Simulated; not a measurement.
**Y on Hf(0001): change of the work function**

How does Y on the fcc site change the work function of Hf(0001) as the layer fills?

Calculated with an electronic-structure code; plane-wave DFT, PBE, built-in PAW.

## Step 1: Set-up

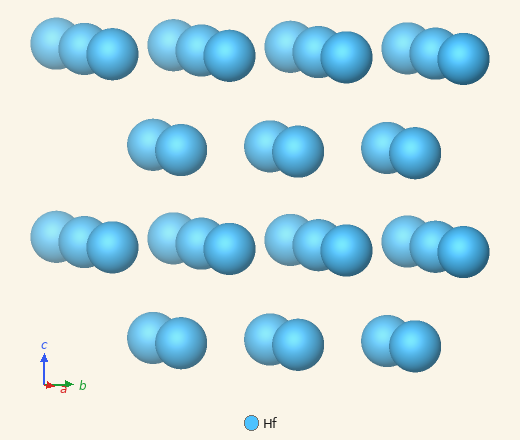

The cell as given, from the side, with the c axis up (hafnium blue). 2×3×1 cells are drawn. Some periodic images of atoms are drawn too.

The cell holds 4 atoms: 4 Hf. Cell: a = 3.200 Å, b = 3.200 Å, c = 25.594 Å, α = 90.0°, β = 90.0°, γ = 60.0°. Vacuum lies along c.

As a file:

```cif
data_structure
_symmetry_space_group_name_H-M 'P 1'
_symmetry_Int_Tables_number 1
_cell_length_a 3.2000
_cell_length_b 3.2000
_cell_length_c 25.5936
_cell_angle_alpha 90.000
_cell_angle_beta 90.000
_cell_angle_gamma 60.000
_cell_volume 226.97
loop_
_atom_site_label
_atom_site_type_symbol
_atom_site_fract_x
_atom_site_fract_y
_atom_site_fract_z
_atom_site_occupancy
Hf1 Hf 0.66667 0.66667 0.35165 1
Hf2 Hf 0.00000 0.00000 0.45055 1
Hf3 Hf 0.66667 0.66667 0.54945 1
Hf4 Hf 0.00000 0.00000 0.64835 1
```

## Step 2: The clean slab

The bare slab comes first, as the zero from which every change is counted. The two lowest layers are held at bulk places and the upper ones relax. The dipole correction removes the false field that a one-sided slab makes across the periodic vacuum, so each face gets a flat vacuum level of its own.

Input file input.yaml:

```yaml
crystal:
  lattice:
    - [3.2, 0.0, 0.0]
    - [1.6, 2.7712812921, 0.0]
    - [0.0, 0.0, 25.5936]
  atoms:
    - { symbol: Hf, position: [0.6666666667, 0.6666666667, 0.3516504126] }
    - { symbol: Hf, position: [0.0, 0.0, 0.4505501375] }
    - { symbol: Hf, position: [0.6666666667, 0.6666666667, 0.5494498625] }
    - { symbol: Hf, position: [0.0, 0.0, 0.6483495874] }
kpoints:
  mp_grid: { grid: [12, 12, 1] }
hamiltonian:
  xc: pbe
scf:
  occupations: { method: fermi_dirac, width: 0.1 }
  convergence: { dr2_threshold: 1.0e-08 }
efield:
  axis: 3
  dipole_correction: true
  ramp_position: 0.97
  ramp_width: 0.06
relax:
  f_tol: 0.02
  max_steps: 60
  constraints: [{ sites: [0, 1] }]
output:
  write_potential: true
  write_density: true
  volumetric_format: npy
```

Launch:

```console
$ dft run input.yaml --threads 4 --pin off --max-ram 16384MiB --backend cpu --events-out ev --progress --plain --runs-dir out
```

Numbers of over 12 decimals in the logs are rounded to 6 here.

Output:

```text
Engine: dft, aarch64-unknown-linux-gnu
Pseudopotentials: kind: paw
Pseudopotential: Hf, paw, valence charge 26, recommended cutoff 420 eV (normal), Hf.paw
Functional definition: PBE
  parameter kappa = 0.804
  parameter beta = 0.066725
  exchange = pbe_x(kappa = kappa, mu = beta*pi^2/3)
  correlation = pbe_c(beta = beta)
Crystal: 4 atoms, lattice volume = 226.967 Å³
Basis set: ecut = 420 eV, 4501 PW (Γ), exchange–correlation on 48×48×360 points (8 copies of the dense FFT grid, shifted against one another)
Bands: 63, of which v1, the nominal top of the filled ones, is band 52 counted from 1 (51 counted from 0)
Symmetry: 6 space group operations
k-points: 19 of 144 (time reversal used)
Non-local potential: Hf, projectors of the file, l = 0: 3, l = 1: 2, l = 2: 2, l = 3: 3
PAW form: soft (Blöchl's): semilocal exchange-correlation on the pseudo side does not see the compensation charge
PAW one-centre angular grid: Hf, 590 points (default); XC on 64 Gauss nodes
Initial density: superposition of atomic densities (neutral atoms: chi_scale 0, normalization atom), corrected by the library's trained network
Initial wavefunctions: pseudopotential atomic-orbital guess
Functional: x = pbe(κ = 0.804, μ = 0.219515), c = pbe(β = 0.066725)
SCF iter   1: F=—  HF=-62883.574226 eV  |F-HF|=—  |Δ(HF+E_count)|=         —  Δρ=6.91e-3  dr2=2.48e0  ethr=1.77e-3  p=0.000 e·Å  D=2.71e-14 V/Å  ΔV_dip=-0.00 eV  dr2_dipole=5.24e-7  V_vac-E_F(+/−)=4.47/4.47 eV  ⟨swp⟩=5.7  Hψ=3956  notcnv=0
efield: sawtooth ramp at fractional position 0.9700 (set: `efield.ramp_position`, or a place that a band, a saddle search or an elastic batch's reference lends), width 0.0600; the density the first Hamiltonian is built on has a dipole p = 0.000 e·Å; the dipole correction subtracts the counter field D = 2.71e-14 V/Å, which shifts the + side's vacuum level by -0.00 eV against the − side's; the planar-averaged density in the ramp window peaks in size at 2.6e-5 e/Å³
preconditioner: auto → LDOS  [metal: Δε(μ)=0.011 eV  Ē_g=17.068 eV  σ=0.100 eV  W_gap=0.03  n_scr=60 (ndim 8)  ℏωp=24.1 eV  f_vac=0.553  D(μ)=6.26/eV (n_scr^D=18)  β→1.0]
SCF iter   2: F=—  HF=-62883.510512 eV  |F-HF|=—  |Δ(HF+E_count)|=   6.37e-2  Δρ=2.12e-3  dr2=5.30e-2  ethr=1.77e-3  p=-0.000 e·Å  D=-3.82e-6 V/Å  ΔV_dip=0.00 eV  dr2_dipole=6.74e-7  V_vac-E_F(+/−)=4.35/4.35 eV  ⟨swp⟩=2.1  Hψ=1531  notcnv=0  defer=7
SCF iter   3: F=—  HF=-62883.507732 eV  |F-HF|=—  |Δ(HF+E_count)|=   2.78e-3  Δρ=1.29e-3  dr2=1.82e-2  ethr=5.10e-5  p=0.000 e·Å  D=2.75e-6 V/Å  ΔV_dip=-0.00 eV  dr2_dipole=1.17e-7  V_vac-E_F(+/−)=4.38/4.38 eV  ⟨swp⟩=2.0  Hψ=2304  notcnv=0  defer=7
SCF iter   4: F=—  HF=-62883.506374 eV  |F-HF|=—  |Δ(HF+E_count)|=   1.36e-3  Δρ=3.13e-4  dr2=1.35e-3  ethr=1.75e-5  p=0.000 e·Å  D=1.63e-6 V/Å  ΔV_dip=-0.00 eV  dr2_dipole=2.59e-8  V_vac-E_F(+/−)=4.37/4.37 eV  ⟨swp⟩=1.8  Hψ=1505  notcnv=0  defer=7
SCF iter   5: F=—  HF=-62883.506585 eV  |F-HF|=—  |Δ(HF+E_count)|=   2.11e-4  Δρ=1.18e-4  dr2=3.29e-5  ethr=1.30e-6  p=0.000 e·Å  D=8.47e-7 V/Å  ΔV_dip=-0.00 eV  dr2_dipole=1.09e-8  V_vac-E_F(+/−)=4.36/4.36 eV  ⟨swp⟩=1.8  Hψ=1734  notcnv=0  defer=7
SCF iter   6: F=—  HF=-62883.506637 eV  |F-HF|=—  |Δ(HF+E_count)|=   5.19e-5  Δρ=4.63e-5  dr2=7.25e-6  ethr=3.16e-8  p=0.000 e·Å  D=5.79e-7 V/Å  ΔV_dip=-0.00 eV  dr2_dipole=1.52e-8  V_vac-E_F(+/−)=4.36/4.36 eV  ⟨swp⟩=2.2  Hψ=2138  notcnv=0  defer=7
SCF iter   7: F=—  HF=-62883.506507 eV  |F-HF|=—  |Δ(HF+E_count)|=   1.30e-4  Δρ=1.59e-5  dr2=7.02e-7  ethr=6.97e-9  p=0.000 e·Å  D=3.08e-7 V/Å  ΔV_dip=-0.00 eV  dr2_dipole=4.33e-9  V_vac-E_F(+/−)=4.36/4.36 eV  ⟨swp⟩=2.1  Hψ=2094  notcnv=0  defer=7
SCF iter   8: F=—  HF=-62883.506508 eV  |F-HF|=—  |Δ(HF+E_count)|=   1.20e-6  Δρ=6.71e-6  dr2=1.23e-7  ethr=6.75e-10  p=0.000 e·Å  D=2.18e-7 V/Å  ΔV_dip=-0.00 eV  dr2_dipole=8.53e-10  V_vac-E_F(+/−)=4.36/4.36 eV  ⟨swp⟩=2.1  Hψ=2101  notcnv=0  defer=7
SCF iter   9: F=—  HF=-62883.506508 eV  |F-HF|=—  |Δ(HF+E_count)|=   2.68e-7  Δρ=2.35e-6  dr2=1.92e-8  ethr=1.18e-10  p=0.000 e·Å  D=1.16e-7 V/Å  ΔV_dip=-0.00 eV  dr2_dipole=6.93e-14  V_vac-E_F(+/−)=4.36/4.36 eV  ⟨swp⟩=2.1  Hψ=2128  notcnv=0  defer=7
SCF iter  10: F=-62883.506508 eV  HF=-62883.506508 eV  |F-HF|=1.14e-8  |Δ(HF+E_count)|=   5.79e-8  Δρ=9.35e-7  dr2=3.60e-9  ethr=9.62e-12  p=0.000 e·Å  D=6.53e-8 V/Å  ΔV_dip=-0.00 eV  dr2_dipole=3.71e-14  V_vac-E_F(+/−)=4.36/4.36 eV  ⟨swp⟩=9.3  Hψ=8899  notcnv=0
SCF 1 converged in 10 iterations: F = -62883.506508 eV  dr2 = 3.60e-9
  greatest PAW one-centre occupation: 0.999 electrons in one spin orbital (limit 2), on the Hf atom at site 0 (counted from 0), in its partial waves of l = 0
relax step   1: F+E_penalty+E_count = -62883.50650814 eV  Δ(F+E_penalty+E_count) = +0.000e0 eV  max|allowed force component| = 8.192e-1 eV/Å  Δτ_max = 0.0000 Å  (10 SCF iters, accepted)
Initial density: handed on by an earlier stage of this run
Initial wavefunctions: those handed on with the density
SCF iter   1: F=—  HF=-62883.670937 eV  |F-HF|=—  |Δ(HF+E_count)|=         —  Δρ=9.48e-3  dr2=3.84e0  ethr=3.10e-3  p=0.000 e·Å  D=6.60e-8 V/Å  ΔV_dip=-0.00 eV  dr2_dipole=9.17e-1  V_vac-E_F(+/−)=4.38/4.38 eV  ⟨swp⟩=4.2  Hψ=2490  notcnv=0  defer=4
efield: sawtooth ramp at fractional position 0.9700 (set: `efield.ramp_position`, or a place that a band, a saddle search or an elastic batch's reference lends), width 0.0600; the density the first Hamiltonian is built on has a dipole p = 0.000 e·Å; the dipole correction subtracts the counter field D = 6.60e-8 V/Å, which shifts the + side's vacuum level by -0.00 eV against the − side's; the planar-averaged density in the ramp window peaks in size at 1.4e-7 e/Å³
preconditioner: auto → LDOS  [metal: Δε(μ)=0.008 eV  Ē_g=17.092 eV  σ=0.100 eV  W_gap=0.02  n_scr=60 (ndim 8)  ℏωp=24.1 eV  f_vac=0.557  D(μ)=5.33/eV (n_scr^D=16)  β→1.0]
SCF iter   2: F=—  HF=-62883.538296 eV  |F-HF|=—  |Δ(HF+E_count)|=   1.33e-1  Δρ=5.98e-3  dr2=4.50e-1  ethr=3.10e-3  p=0.009 e·Å  D=7.20e-3 V/Å  ΔV_dip=-0.18 eV  dr2_dipole=3.63e-2  V_vac-E_F(+/−)=4.18/4.36 eV  ⟨swp⟩=2.5  Hψ=1712  notcnv=0  defer=10
SCF iter   3: F=—  HF=-62883.508561 eV  |F-HF|=—  |Δ(HF+E_count)|=   2.97e-2  Δρ=2.78e-3  dr2=4.73e-2  ethr=4.33e-4  p=0.006 e·Å  D=4.46e-3 V/Å  ΔV_dip=-0.11 eV  dr2_dipole=3.42e-5  V_vac-E_F(+/−)=4.27/4.38 eV  ⟨swp⟩=3.0  Hψ=2355  notcnv=0  defer=10
[...]
SCF iter   7: F=—  HF=-62883.565817 eV  |F-HF|=—  |Δ(HF+E_count)|=   2.18e-6  Δρ=1.74e-5  dr2=7.22e-7  ethr=1.52e-8  p=0.002 e·Å  D=1.44e-3 V/Å  ΔV_dip=-0.04 eV  dr2_dipole=8.37e-8  V_vac-E_F(+/−)=4.34/4.38 eV  ⟨swp⟩=2.1  Hψ=2209  notcnv=0  defer=8
SCF iter   8: F=—  HF=-62883.565680 eV  |F-HF|=—  |Δ(HF+E_count)|=   1.37e-4  Δρ=6.75e-6  dr2=4.18e-7  ethr=6.94e-10  p=0.002 e·Å  D=1.36e-3 V/Å  ΔV_dip=-0.03 eV  dr2_dipole=1.31e-7  V_vac-E_F(+/−)=4.34/4.38 eV  ⟨swp⟩=2.2  Hψ=2159  notcnv=0  defer=8
SCF iter   9: F=—  HF=-62883.565680 eV  |F-HF|=—  |Δ(HF+E_count)|=   1.20e-7  Δρ=2.37e-6  dr2=6.97e-8  ethr=4.02e-10  p=0.002 e·Å  D=1.34e-3 V/Å  ΔV_dip=-0.03 eV  dr2_dipole=2.16e-8  V_vac-E_F(+/−)=4.34/4.38 eV  ⟨swp⟩=2.3  Hψ=1598  notcnv=0  defer=8
SCF iter  10: F=—  HF=-62883.565680 eV  |F-HF|=—  |Δ(HF+E_count)|=   2.58e-8  Δρ=9.36e-7  dr2=2.09e-8  ethr=6.70e-11  p=0.002 e·Å  D=1.33e-3 V/Å  ΔV_dip=-0.03 eV  dr2_dipole=7.64e-9  V_vac-E_F(+/−)=4.34/4.38 eV  ⟨swp⟩=2.1  Hψ=1661  notcnv=0  defer=8
SCF iter  11: F=-62883.565680 eV  HF=-62883.565680 eV  |F-HF|=6.62e-10  |Δ(HF+E_count)|=   3.39e-9  Δρ=3.51e-7  dr2=1.45e-9  ethr=9.62e-12  p=0.002 e·Å  D=1.32e-3 V/Å  ΔV_dip=-0.03 eV  dr2_dipole=2.40e-10  V_vac-E_F(+/−)=4.34/4.38 eV  ⟨swp⟩=9.8  Hψ=9095  notcnv=0
SCF 3 converged in 11 iterations: F = -62883.565680 eV  dr2 = 1.45e-9
relax step   3: F+E_penalty+E_count = -62883.56567999 eV  Δ(F+E_penalty+E_count) = -5.917e-2 eV  max|allowed force component| = 1.717e-1 eV/Å  Δτ_max = 0.0893 Å  (11 SCF iters, accepted)
[...]
relax step   4: F+E_penalty+E_count = -62883.56763627 eV  Δ(F+E_penalty+E_count) = -1.956e-3 eV  max|allowed force component| = 4.706e-2 eV/Å  Δτ_max = 0.0184 Å  (8 SCF iters, accepted)
SCF iter   1: F=—  HF=-62883.568121 eV  |F-HF|=—  |Δ(HF+E_count)|=         —  Δρ=3.45e-4  dr2=2.61e-3  ethr=5.67e-5  p=0.003 e·Å  D=2.04e-3 V/Å  ΔV_dip=-0.05 eV  dr2_dipole=3.65e-5  V_vac-E_F(+/−)=4.33/4.38 eV  ⟨swp⟩=2.0  Hψ=1658  notcnv=0  defer=9
efield: sawtooth ramp at fractional position 0.9700 (set: `efield.ramp_position`, or a place that a band, a saddle search or an elastic batch's reference lends), width 0.0600; the density the first Hamiltonian is built on has a dipole p = 0.003 e·Å; the dipole correction subtracts the counter field D = 2.04e-3 V/Å, which shifts the + side's vacuum level by -0.05 eV against the − side's; the planar-averaged density in the ramp window peaks in size at 1.6e-7 e/Å³
preconditioner: auto → LDOS  [metal: Δε(μ)=0.009 eV  Ē_g=17.042 eV  σ=0.100 eV  W_gap=0.02  n_scr=60 (ndim 8)  ℏωp=24.1 eV  f_vac=0.554  D(μ)=6.18/eV (n_scr^D=18)  β→1.0]
SCF iter   2: F=—  HF=-62883.567979 eV  |F-HF|=—  |Δ(HF+E_count)|=   1.42e-4  Δρ=1.79e-4  dr2=3.66e-4  ethr=2.51e-6  p=0.002 e·Å  D=1.74e-3 V/Å  ΔV_dip=-0.04 eV  dr2_dipole=1.22e-5  V_vac-E_F(+/−)=4.34/4.38 eV  ⟨swp⟩=2.0  Hψ=1515  notcnv=0  defer=9
SCF iter   3: F=—  HF=-62883.567967 eV  |F-HF|=—  |Δ(HF+E_count)|=   1.25e-5  Δρ=8.58e-5  dr2=3.95e-5  ethr=3.52e-7  p=0.002 e·Å  D=1.86e-3 V/Å  ΔV_dip=-0.05 eV  dr2_dipole=3.65e-8  V_vac-E_F(+/−)=4.33/4.38 eV  ⟨swp⟩=2.0  Hψ=2093  notcnv=0  defer=9
SCF iter   4: F=—  HF=-62883.567971 eV  |F-HF|=—  |Δ(HF+E_count)|=   4.31e-6  Δρ=2.41e-5  dr2=7.73e-6  ethr=3.79e-8  p=0.002 e·Å  D=1.84e-3 V/Å  ΔV_dip=-0.05 eV  dr2_dipole=2.66e-6  V_vac-E_F(+/−)=4.33/4.38 eV  ⟨swp⟩=2.0  Hψ=2095  notcnv=0  defer=9
SCF iter   5: F=—  HF=-62883.567835 eV  |F-HF|=—  |Δ(HF+E_count)|=   1.36e-4  Δρ=9.27e-6  dr2=2.80e-7  ethr=7.43e-9  p=0.002 e·Å  D=1.84e-3 V/Å  ΔV_dip=-0.05 eV  dr2_dipole=1.37e-9  V_vac-E_F(+/−)=4.33/4.38 eV  ⟨swp⟩=2.0  Hψ=1657  notcnv=0  defer=9
SCF iter   6: F=—  HF=-62883.567835 eV  |F-HF|=—  |Δ(HF+E_count)|=   7.87e-8  Δρ=3.23e-6  dr2=5.28e-8  ethr=2.69e-10  p=0.002 e·Å  D=1.85e-3 V/Å  ΔV_dip=-0.05 eV  dr2_dipole=4.35e-9  V_vac-E_F(+/−)=4.33/4.38 eV  ⟨swp⟩=2.0  Hψ=2116  notcnv=0  defer=9
SCF iter   7: F=—  HF=-62883.567835 eV  |F-HF|=—  |Δ(HF+E_count)|=   3.57e-8  Δρ=1.30e-6  dr2=1.03e-8  ethr=9.62e-12  p=0.002 e·Å  D=1.86e-3 V/Å  ΔV_dip=-0.05 eV  dr2_dipole=3.94e-10  V_vac-E_F(+/−)=4.33/4.38 eV  ⟨swp⟩=10.3  Hψ=9635  notcnv=0
SCF iter   8: F=-62883.567835 eV  HF=-62883.567835 eV  |F-HF|=5.09e-11  |Δ(HF+E_count)|=   6.89e-9  Δρ=5.25e-7  dr2=1.69e-9  ethr=9.62e-12  p=0.002 e·Å  D=1.86e-3 V/Å  ΔV_dip=-0.05 eV  dr2_dipole=5.32e-10  V_vac-E_F(+/−)=4.33/4.38 eV  ⟨swp⟩=9.7  Hψ=8498  notcnv=0
SCF 5 converged in 8 iterations: F = -62883.567835 eV  dr2 = 1.69e-9
relax step   5: F+E_penalty+E_count = -62883.56783470 eV  Δ(F+E_penalty+E_count) = -1.984e-4 eV  max|allowed force component| = 1.704e-3 eV/Å  Δτ_max = 0.0094 Å  (8 SCF iters, accepted)
NSCF: frozen V_eff on 19 k-points
the band table was solved once a step of the walk had ended and its energy, with any forces and stress, was formed, with the checks that follow a solve (5245 applications of the Hamiltonian). They found nothing against the state; the energy, forces and stress were not computed again (output.eigenvalues in the input reference)
WARN: The output density's exchange-correlation potential varies sharply where the density is thin. Do not read a vacuum level from v_tot or v_xc, or from such a field of the output density. On a cell that repeats whose density bears no net charge and no dipole along the vacuum's axis use v_es (v_loc + v_h of the components); under efield.dipole_correction with no amplitude use v_es + v_field, which holds any externa [...]
SCF converged after 8 iterations
Free energy (F): -62883.567835 eV
Harris-Foulkes:  -62883.567835 eV  (|F-HF|=5.09e-11)
Internal energy: -62883.372085 eV  (E = F + TS)
E sigma→0 (E₀):  -62883.469960 eV
Entropy (-TS):   -0.195750 eV (-48.937 meV/atom)
Fermi energy:    5.322127 eV
Dipole field:    D = 0.001891 V/Å  (p = 0.002372 e·Å, saw-weighted, corrected)
Work function:   Φ+ = 4.3323 eV   Φ− = 4.3807 eV
Levels:          The Fermi level and band energies are counted from a zero that moves with the ramp; work functions are not
--- Per-component energies (eV) ---
  E_band       = -1375.554868
  E_kinetic    = 1692.852933
  E_local      = -198039.683772  (includes V_loc(G=0)·N_el)
  E_nonlocal   = -4977.793772
  E_hartree    = 97660.541322
  E_xc         = -1197.750381
  E_vxc        = -1061.044369  (∫ρ·V_xc dr)
  E_paw        = -27710.418735  (= ΣΔE_a)
  E_vpaw       = 5689.037659  (= ΣTr[D̂ρ^β])
  E_aug_tail   = -0.000005  (compensation charges beyond the density's cutoff)
  E_efield     = 0.000002  (sawtooth field / dipole correction)
  E_vefield    = -0.003193  (∫n·V_field dr)
  E_ewald      = 69688.880323
  E_smearing   = -0.195750  (= −TS)
  E_closure    = -0.000000  (closes the sum)
  Σ components = -62883.567835   (vs F -62883.567835, Δ=0.00e0)
--- Forces (eV/Å), atoms counted from 1 ---
  atom   1  Hf    -0.00000000     0.00000000     0.66028476
  atom   2  Hf     0.00000000    -0.00000000    -0.65727949
  atom   3  Hf    -0.00000000     0.00000000    -0.00130238
  atom   4  Hf     0.00000000    -0.00000000    -0.00170409
  max |Σ_I F_I| component: 1.19e-6 eV/Å
--- Band table (eV; the first three rows and the last of 19) ---
  k-point 0: bands = [... 48 lower, 5.0697, 5.3423, 5.7534, 6.0479, 6.3967, 6.3967, 6.4979, 6.4979, ... 7 higher]
  k-point 1: bands = [... 48 lower, 4.9871, 5.2870, 5.5948, 5.9285, 6.2135, 6.2357, 6.5548, 6.5574, ... 7 higher]
  k-point 2: bands = [... 48 lower, 4.6880, 4.9972, 5.1933, 5.5914, 5.7265, 5.9912, 6.3752, 6.6642, ... 7 higher]
  k-point 18: bands = [... 48 lower, 4.0352, 4.2042, 4.2896, 5.2805, 5.3081, 5.4817, 5.5196, 5.7372, ... 7 higher]
--- Relaxed structure (5 steps of the walk, 4 accepted, 0 SCFs on fresh bases) ---
  F+E_penalty+E_count = -62883.56783470 eV   max|allowed force component| = 1.704e-3 eV/Å
  atoms:
    - { symbol: Hf, position: [0.666667, 0.666667, 0.3516504126] }
    - { symbol: Hf, position: [0.0, 0.0, 0.4505501375] }
    - { symbol: Hf, position: [0.666667, 0.666667, 0.553686] }
    - { symbol: Hf, position: [0, 0, 0.646654] }
```

Run time: 38 s. Hardware: 4 threads of Arm Neoverse V1, shared host; peak memory 0.71 GiB.

Relaxation path:

| step | energy less that of the first step (eV) | largest force component (eV/Å) |
| --- | --- | --- |
| 1 | 0.0000 | 0.8192 |
| 2 | 0.0064 | 1.1135 |
| 3 | -0.0592 | 0.1717 |
| 4 | -0.0611 | 0.0471 |
| 5 | -0.0613 | 0.0017 |

Relaxation step 2 was tried and not accepted.

Forces are held to the 6 operations that the run works with; a distortion that breaks them can't arise in this run.

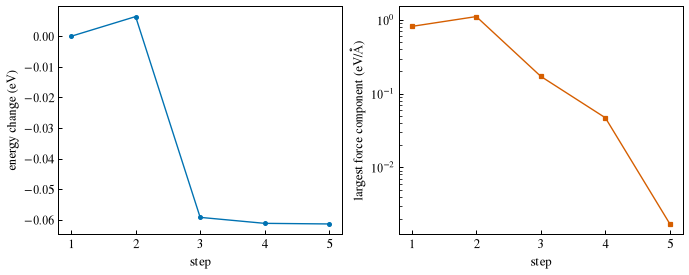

Energy and largest force along the relaxation.

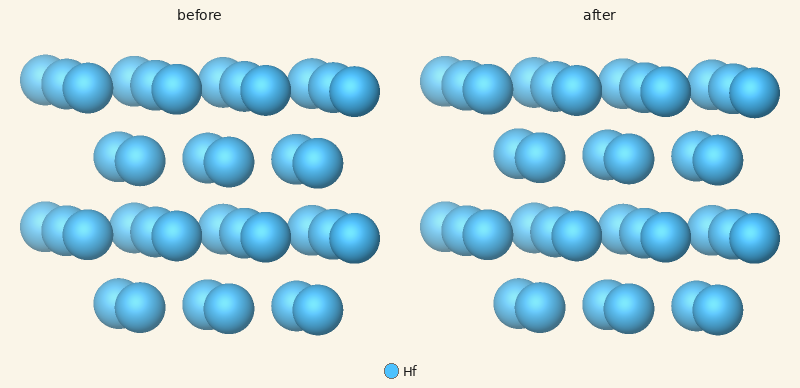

The structure before and after the relaxation, drawn at the same scale.

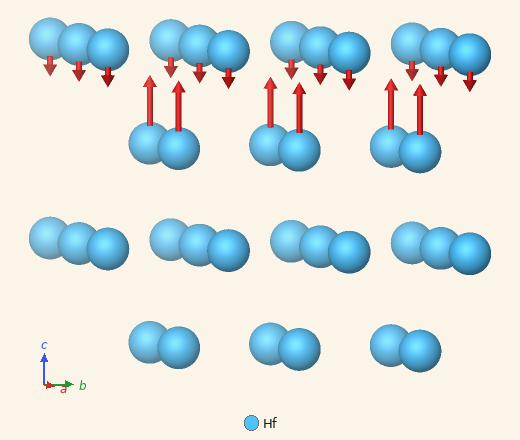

Displacements in the relaxation, exaggerated; the longest in the cell stands for 0.11 Å. 2×3×1 cells are drawn. Some periodic images of atoms are drawn too.

The atoms that moved most (Å):

| atom | dx | dy | dz | length |
| --- | --- | --- | --- | --- |
| Hf3 | 0.000 | 0.000 | 0.108 | 0.108 |
| Hf4 | 0.000 | 0.000 | -0.043 | 0.043 |

Final coordinates:

```xyz
4
Lattice="3.2000 0.0000 0.0000 1.6000 2.7713 0.0000 0.0000 0.0000 25.5936" Properties=species:S:1:pos:R:3
Hf    3.2000    1.8475    9.0000
Hf    0.0000    0.0000   11.5312
Hf    3.2000    1.8475   14.1708
Hf    0.0000    0.0000   16.5502
```

This step gave:

```
energy at zero smearing        : -62883.4700 eV
work function, upper face      : 4.332 eV
work function, lower face      : 4.381 eV
dipole along the normal        : 0.002372 e·Å
step between the vacuum levels : -0.04841 eV
```

Running mean over 2.5312 Å of the planar mean; the ramp of the sawtooth is left out. Electron's electrostatic potential energy less the Fermi level against z:

| z (Å) | electron's electrostatic potential energy less the Fermi level (eV) |
| --- | --- |
| 3 | 4.38 |
| 4 | 4.38 |
| 5 | 4.35 |
| 6 | 4.13 |
| 7 | 2.31 |
| 8 | -4.04 |
| 9 | -7.41 |
| 10 | -7.30 |
| 11 | -7.26 |
| 12 | -7.07 |
| 13 | -6.68 |
| 14 | -7.23 |
| 15 | -8.07 |
| 16 | -7.96 |
| 17 | -6.75 |
| 18 | -0.937 |
| 19 | 3.51 |
| 20 | 4.24 |
| 21 | 4.32 |
| 22 | 4.33 |

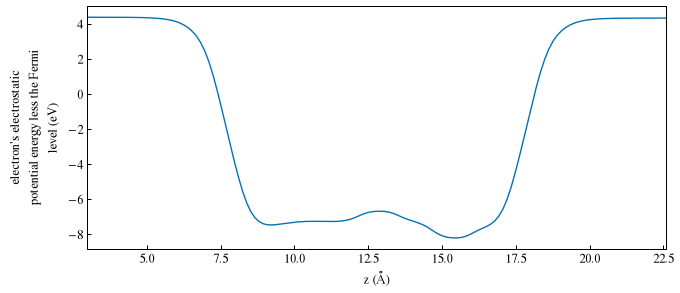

Electron's electrostatic potential energy less the Fermi level against z.

The relaxation took 5 steps and lowered the energy by 0.061 eV; the largest force on the free atoms ends at 0.0017 eV/Å.

The work function of the upper face is 4.33 eV.

(Continued in part 2 of 3.)

[Logs are printed without paths, hosts, clocks, repeated set-up lines and the standing remarks that a program may print on its own settings, such as how far it seeks lower states.]

[Hosts, paths, dates, database ids (printed as entryN), source tags and the programs' standing remarks are cut or masked in the printed files.]

[Maps of the electrostatic potential energy from the program leave out the sawtooth potential of an applied field or a dipole correction, so their vacuum need not be flat; planar profiles and work functions include it.]
